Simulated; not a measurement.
**CH4Al2O: density, localisation and related maps**

```xyz
8

O    -1.5255    1.5141   -0.8342
Al   -0.4263    0.3210   -0.3758
C     1.2521   -0.3716   -0.1561
Al    0.4153   -1.8627    0.5154
H    -2.4766    1.4632   -0.7709
H     0.3023   -3.3091    1.1356
H     2.2746   -0.0676   -0.3310
H    -1.1835   -1.1251    0.2732
```

Geometry: PBE0-D4/def2-TZVP.

Level of theory: RKS PBE0-D4/def2-TZVPP.

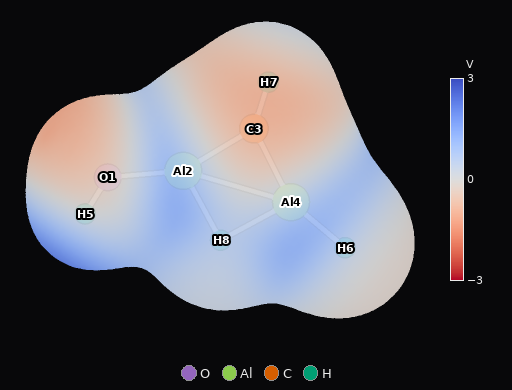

Figure 1. The electrostatic potential painted on the density surface at 0.001 e/bohr³, seen across its widest extent; the colour scale runs from red (negative) to blue (positive).

Where is the surface potential most negative and most positive?

Answer. The most negative region (about −1.1 V) lies over O1, the most positive (about +2.0 V) over H5. O1 is a likely acceptor of a hydrogen bond.

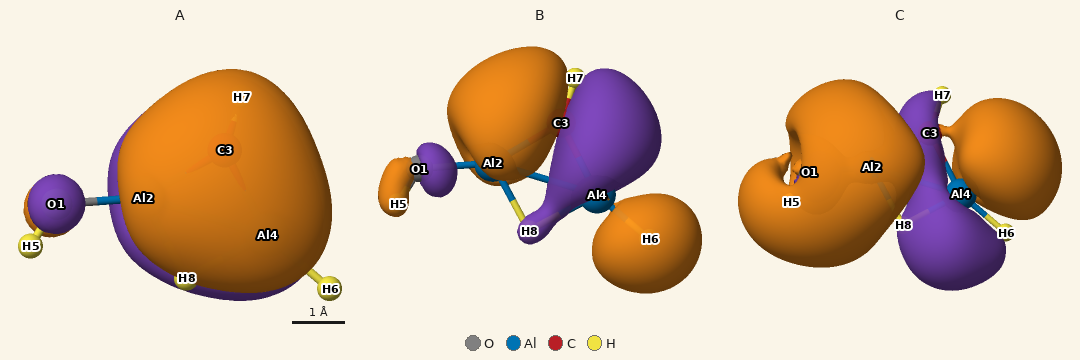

Figure 2. Three frontier orbitals at ±0.05 Å⁻³ᐟ² (orange and purple are the two phases), in no order.

Which picture is the HOMO−1, the HOMO and the LUMO?

Answer. B is the HOMO−1 (−7.36 eV). Its weight (Hirshfeld) is mainly on C3 (about 50 %), Al2 (about 20 %), Al4 (about 20 %) and H6 (about 10 %); it is symmetric in the molecular plane (an in-plane orbital: σ, lone-pair or in-plane π type). A is the HOMO (−6.15 eV). By Hirshfeld shares it lies mainly on C3 (about 50 %), Al4 (about 25 %) and Al2 (about 20 %); it changes sign across the molecular plane (π type); π-bonding across Al2–C3, Al2–Al4 and C3–Al4. C is the LUMO (−0.89 eV). By Hirshfeld shares it lies mainly on Al2 (about 40 %), Al4 (about 25 %), O1 (about 10 %), C3 (about 10 %) and H5 (about 5 %); it is symmetric in the molecular plane (an in-plane orbital: σ, lone-pair or in-plane π type).

What is the HOMO–LUMO gap?

Answer. 5.26 eV between the orbital energies.

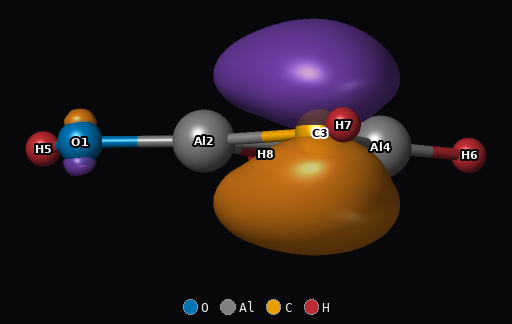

Figure 3. One frontier orbital at ±0.15 Å⁻³ᐟ² (orange and purple are the two phases), seen from one side.

Which orbital is it: HOMO or LUMO?

Answer. The HOMO, at −6.15 eV. Its weight (Hirshfeld) is mainly on C3 (about 50 %), Al4 (about 25 %) and Al2 (about 20 %); it changes sign across the molecular plane (π type); π-bonding across Al2–C3, Al2–Al4 and C3–Al4.

Time and hardware: the PBE0-D4/def2-TZVPP run behind this (8 atoms in its input) took 3.2 s on 2 threads of Arm Neoverse V2. Command: `dft run in.yaml --threads 2 --pin off --events-out ev --progress --plain --max-ram 4352MiB`. The host was shared with other jobs. The program was a development build.
